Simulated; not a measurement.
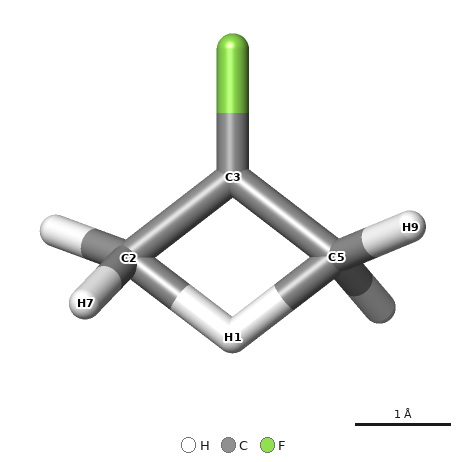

C₃H₅F, before the constrained relaxation. Style: stick. Shown at a tilt.

The reaction that was planned forms H1–C5 and breaks H1–C2 (atoms numbered from 1 in input order).

Method: RKS PBE0-D4/def2-SVP.

Input file:
```yaml
crystal:
  periodic: [false, false, false]
  atoms:
    - {symbol: H, position_ang: [-0.367300, -0.910200, -0.337700]}
    - {symbol: C, position_ang: [0.783300, -0.250800, -0.789500]}
    - {symbol: C, position_ang: [0.228900, 0.565700, 0.211900]}
    - {symbol: F, position_ang: [0.704200, 1.745900, 0.646000]}
    - {symbol: C, position_ang: [-0.923400, -0.097000, 0.660100]}
    - {symbol: H, position_ang: [1.865700, -0.304900, -0.912700]}
    - {symbol: H, position_ang: [0.299800, -0.262700, -1.757000]}
    - {symbol: H, position_ang: [-0.802400, -0.967100, 1.290600]}
    - {symbol: H, position_ang: [-1.788900, 0.481100, 0.988300]}
basis:
  gaussian: {orbitals: def2-SVP}
hamiltonian: {xc: pbe0, dispersion: d4}
relax: {f_tol: 0.08, max_steps: 120, escape_saddle: false, constraints: [{distance: [0, 4]}, {distance: [0, 1]}]}
```

Launched with:
```bash
dft run in.yaml --threads 2 --pin off --events-out ev --progress --plain --max-ram 4352MiB
```

Q: What does the optimiser find from here?

A: The energy falls by 0.078 eV in 3 geometry steps. Largest force component left free by the constraints: 0.96 eV/Å at the start, 0.029 eV/Å at the end. The largest move after the best rigid fit is that of H8, 0.062 Å. By element the largest moves are H 0.062 Å, C 0.031 Å, F 0.024 Å. Near-neighbour distances that change, for instance: C3–F4 1.344 → 1.322 Å, C2–H7 1.082 → 1.097 Å, C2–H6 1.091 → 1.102 Å. Among the angles between lasting bonds that change: H1–C5–H8 84.5° → 80.3°, H1–C2–H7 85.2° → 81.3°, H6–C2–H7 110.0° → 112.7°.

Final geometry:

```xyz
9

H    -0.3522   -0.8685   -0.3223
C     0.8079   -0.2364   -0.7888
C     0.2283    0.5656    0.2106
F     0.6954    1.7258    0.6376
C    -0.9321   -0.0719    0.6753
H     1.9003   -0.3059   -0.9184
H     0.2630   -0.3040   -1.7389
H    -0.7939   -1.0024    1.2402
H    -1.8167    0.4978    1.0047
```

The end point in the same view:

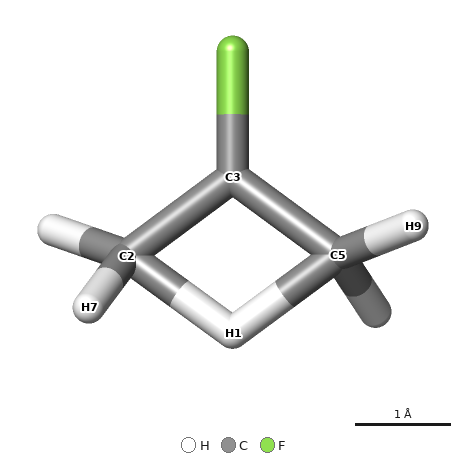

The PBE0-D4/def2-SVP run behind this (9 atoms in its input) needed 6 s of wall time on 2 threads of Intel Xeon Platinum 8488C. The host was shared, and the program was a development build.
